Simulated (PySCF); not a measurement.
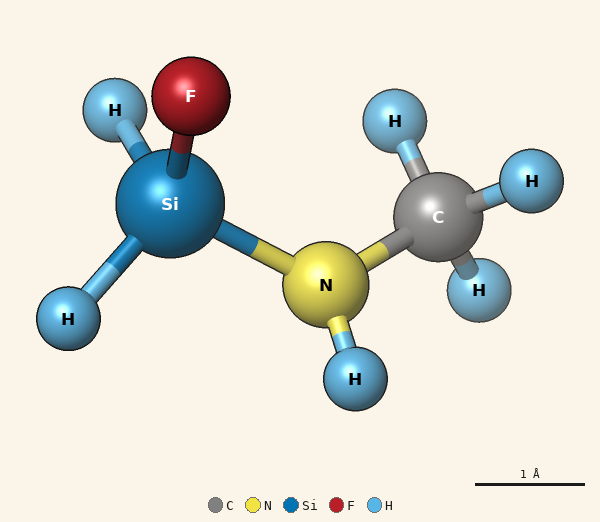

Distant atoms are faded towards the background colour. The geometry was computed by an optimisation with PBE0-D3(BJ)/def2-SVP. No frequency run is at hand to confirm it as a minimum. Masses are those of the most abundant isotopes; constants are for the rigid equilibrium geometry.

Question: Classify the rotor and give the rotational constants (GHz).

Answer: An asymmetric top (C1): A = 12.9, B = 3.34, C = 2.98 GHz. Ray's parameter κ is −0.93, close to the prolate limit.

The PBE0-D3(BJ)/def2-SVP geometry optimisation behind this (10 atoms in its input) needed 56 s of wall time on one thread of Arm Neoverse V2, with a peak memory of 0.39 GiB. The host was shared with other jobs.
